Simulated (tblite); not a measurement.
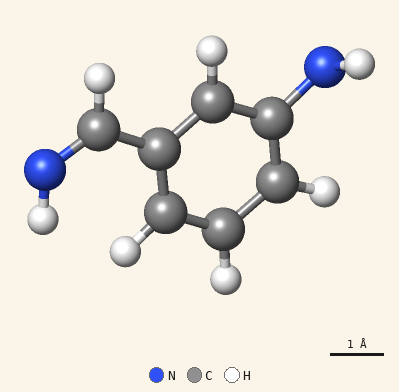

Starting structure of C$_{7}$H$_{7}$N$_{2}$ (multiplicity 2). Style: ball-and-stick. Shown at a tilt.

Level of theory: tblite 0.8.0, GFN2-xTB geometry optimisation, gas phase.

```xyz
16

N    -2.4379   -1.5877   -0.8441
C    -1.4821   -0.6090   -0.4590
C    -1.8221    0.6909   -0.1802
C    -0.8321    1.5887    0.1859
C     0.4720    1.1451    0.3030
C     0.8307   -0.1572    0.0297
C     2.2035   -0.6466    0.1253
N     3.2119    0.0930    0.4751
C    -0.1459   -1.0470   -0.3425
H    -2.7851   -2.2394   -0.0806
H    -2.8655    0.9668   -0.2822
H    -1.0596    2.6105    0.4146
H     1.2004    1.8853    0.6041
H     2.3663   -1.6955   -0.1056
H     3.0810    1.1058    0.7020
H     0.0568   -2.0947   -0.5569
```

Predict the outcome.

Answer. H10 moves most after the best rigid fit: 0.80 Å. By element the largest moves are H 0.80 Å, N 0.34 Å, C 0.18 Å. Near-neighbour distances that change, for instance: N1–C2 1.421 → 1.305 Å, C2–C3 1.372 → 1.432 Å, N1–H10 1.062 → 1.018 Å, C7–N8 1.299 → 1.257 Å. Among the angles between lasting bonds that change: N1–C2–C9 116.5° → 125.0°, C6–C7–N8 123.8° → 129.5°, C7–N8–H15 120.8° → 115.7°. Among other motions, torsion angles change about N1–C2 by about 80°. The energy falls by 0.946 eV in 58 geometry steps. Cost: 0.3 s on 1 thread of Arm Neoverse V2, with other jobs on the host.

Final geometry:

```xyz
16

N    -2.5806   -1.4511   -0.5666
C    -1.5791   -0.6548   -0.3087
C    -1.8638    0.7337   -0.1053
C    -0.8579    1.6231    0.1675
C     0.4643    1.1966    0.2513
C     0.7949   -0.1545    0.0567
C     2.1864   -0.6281    0.1386
N     3.2285    0.0013    0.4520
C    -0.2088   -1.0601   -0.2174
H    -2.3075   -2.4236   -0.6962
H    -2.8946    1.0412   -0.1752
H    -1.0859    2.6677    0.3215
H     1.2423    1.9164    0.4618
H     2.3260   -1.6796   -0.1029
H     3.0979    0.9857    0.6823
H     0.0302   -2.1048   -0.3708
```

The end point in the same view:

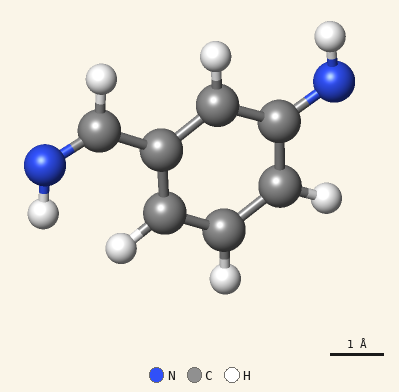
